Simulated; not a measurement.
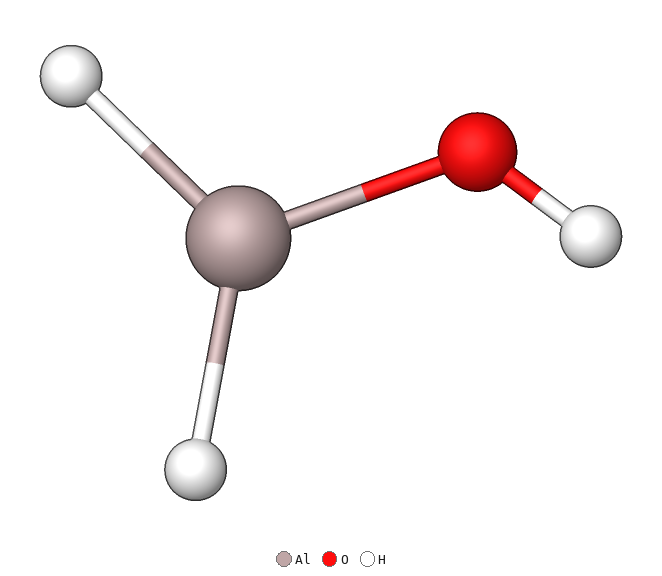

Sticks follow a distance rule. Harmonic vibrations computed with RKS PBE0-D4/def2-TZVP at a stationary point of the same level.

Question: How many imaginary frequencies does it have?

Answer: A minimum: no imaginary frequency, and the lowest mode lies at 434 cm⁻¹.

Question: How many vibrational modes are there, and where do they lie?

Answer: 9 modes: 434, 489, 617, 673, 768, 865, 1928, 1964, 3960 cm⁻¹.

The PBE0-D4/def2-TZVP vibrational analysis behind this (5 atoms in its input) took 8 s (wall time) on 4 threads of Arm Neoverse V2. The host was shared, and the program was a development build.
